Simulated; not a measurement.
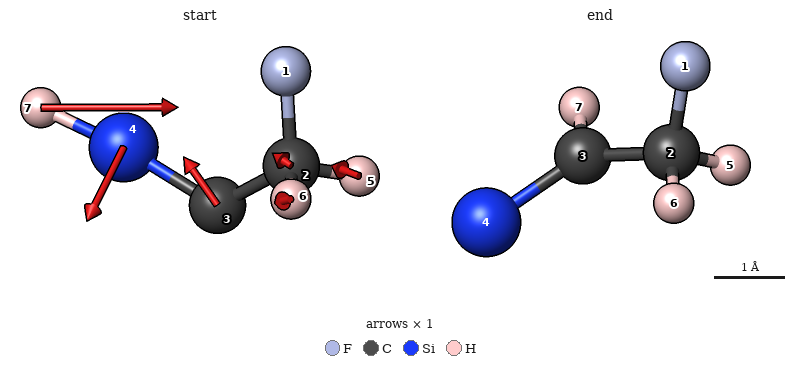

The structure of C₂H₃FSi before (left) and after (right) a relaxation, at one scale. The red arrows give the displacements, at their true length.

Style: ball-and-stick. Shown at a tilt.

All numbers below come from RKS PBE0-D4/def2-TZVP.

The input:
```yaml
crystal:
  periodic: [false, false, false]
  atoms:
    - {symbol: F, position_ang: [0.340190, -0.281730, 1.572200]}
    - {symbol: C, position_ang: [-0.328020, 0.637710, 0.758750]}
    - {symbol: C, position_ang: [-0.356830, 0.330030, -0.702450]}
    - {symbol: Si, position_ang: [0.452040, -0.959280, -1.465200]}
    - {symbol: H, position_ang: [-1.349650, 0.684340, 1.155550]}
    - {symbol: H, position_ang: [0.171110, 1.597510, 0.940520]}
    - {symbol: H, position_ang: [1.071160, -2.008570, -2.259360]}
basis:
  gaussian: {orbitals: def2-TZVP}
hamiltonian: {xc: pbe0, dispersion: d4}
relax: {f_tol: 0.005, max_steps: 200}
```

Run as
```bash
dft run in.yaml --threads 2 --pin off --events-out ev --progress --plain --max-ram 4352MiB
```

> Summarise the run.

The energy falls by 2.436 eV in 28 accepted moves (29 points after the start). The largest force component goes from 2.2 to 0.0026 eV/Å. The line search rejected the trial step at point 8 of the run. The atom that moves furthest after the best rigid fit is H7 (2.02 Å). By element the largest moves are H 2.02 Å, Si 1.40 Å, C 0.88 Å, F 0.13 Å. Among the contacts that change: C3–H7 3.152 → 1.098 Å, Si4–H7 1.454 → 2.377 Å, C2–C3 1.494 → 1.487 Å, C3–Si4 1.702 → 1.708 Å. New bonds form, among them: C3–H7 (3.15 → 1.10 Å). Bonds break, among them: Si4–H7 (1.45 → 2.38 Å). Bond angles that change, for instance: C2–C3–Si4 125.8° → 131.9°, F1–C2–C3 116.3° → 111.1°. Groups turn about C2–C3 by about 115°.

Run time: the PBE0-D4/def2-TZVP relaxation behind this (7 atoms in its input) took 73 s of wall time on 2 threads of Arm Neoverse V2. The host was shared with other jobs. The program was a development build.
